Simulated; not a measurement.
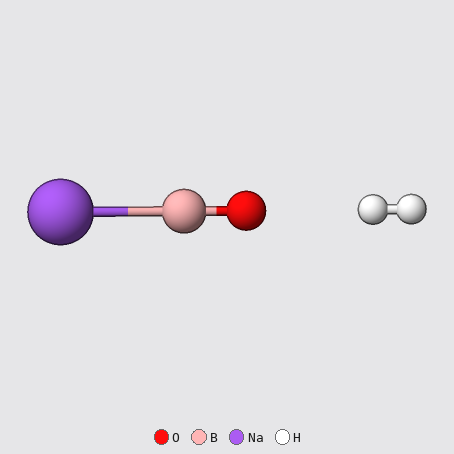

The computed structure is the end point of a PBE0-D4/def2-TZVP optimisation. No frequency run is at hand to confirm it as a minimum.

What does the picture show?

The species is BH₂NaO. Judged by distances it falls into 2 fragments: NaBO, H2. This geometry has C∞v symmetry. All atoms lie on one line. Coordination: 1 B linear.

Run time: the PBE0-D4/def2-TZVP run behind this (5 atoms in its input) took 5.5 s of wall time on 2 threads of Arm Neoverse V2. The host was shared, so the time is rough. The program was a development build.
